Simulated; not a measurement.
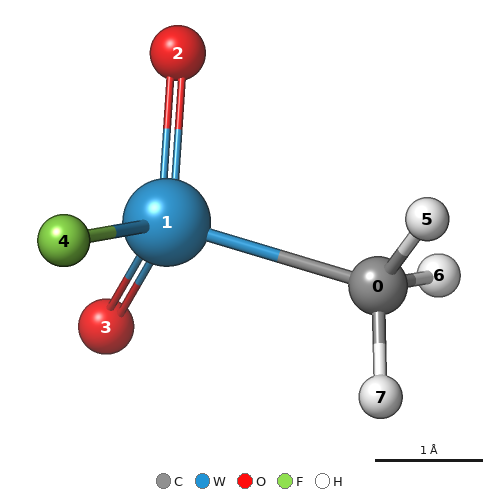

Starting geometry of the run. Atoms are numbered from 0, in the order of the input.

Input file:

```yaml
crystal:
  periodic: [false, false, false]
  atoms:
    - {symbol: C, position_ang: [-0.913795, -0.272247, 0.550492]}
    - {symbol: W, position_ang: [0.828216, 0.256516, -0.497936]}
    - {symbol: O, position_ang: [2.073733, -0.599770, 0.275222]}
    - {symbol: O, position_ang: [0.611237, -0.394274, -2.050900]}
    - {symbol: F, position_ang: [1.070284, 2.100725, -0.487329]}
    - {symbol: H, position_ang: [-0.830390, 0.063492, 1.588498]}
    - {symbol: H, position_ang: [-1.058833, -1.354383, 0.543854]}
    - {symbol: H, position_ang: [-1.780461, 0.199932, 0.078110]}
basis:
  gaussian: {orbitals: def2-SVP}
hamiltonian: {xc: {name: revPBE}}
md: {timestep: 2 fs, n_steps: 20, ensemble: nvt_nose_hoover, temperature: 500, initial_velocities: maxwell_boltzmann, seed: 786}
```

Command:

```sh
dft run in.yaml --threads 4 --pin off --events-out ev --progress --plain --max-ram 10444MiB
```

Result (its end):

```
mean field -9720.62119435 eV, -357.2262400186 hartree, gradient 1.1e-5 eV, S^2 0.000000; 1 other end points of the search recorded, 0 dependent functions left out
the calculation of the forces begins
reference -9720.62127436 eV, -357.2262429591 hartree; 24, 24 occupied and 79, 79 virtual orbitals, 1073 factors
md step    20: t =    40.00 fs  T =   234.9 K  F+E_penalty+E_count = -9720.62119435 eV  E_kin = 0.182187 eV  conserved = -9720.44669736 eV  (32 SCF iters)
Total energy: -9720.62127436 eV, -357.2262429591 hartree
Atom 0 at    -0.897570    -0.327712     0.670982 Å, force     1.135754    -0.350478    -0.270966 eV/Å
Atom 1 at     0.840123     0.273172    -0.507114 Å, force    -0.470779    -2.242235     1.030848 eV/Å
Atom 2 at     1.955218    -0.737152     0.370046 Å, force     0.035857     0.876838    -0.585137 eV/Å
Atom 3 at     0.668137    -0.414185    -2.075141 Å, force    -0.133038    -0.026396    -0.017491 eV/Å
Atom 4 at     0.984476     2.120494    -0.559363 Å, force     0.396985     1.237478     0.111590 eV/Å
Atom 5 at    -0.462071    -0.820450     1.571781 Å, force    -0.208873    -0.063219    -0.259999 eV/Å
Atom 6 at    -1.497036    -1.043158     0.083511 Å, force    -0.247550    -0.046357     0.086602 eV/Å
Atom 7 at    -1.480243     0.519736     1.030754 Å, force    -0.508357     0.614367    -0.095446 eV/Å
Dipole moment:    -0.391772     0.249880     0.291356 e Å
```

The run converged.

Timing: the calculation behind this (8 atoms in its input) took 16 s of wall time on 4 threads of Intel Xeon Platinum 8488C. The host was shared with other jobs. The program was a development build.
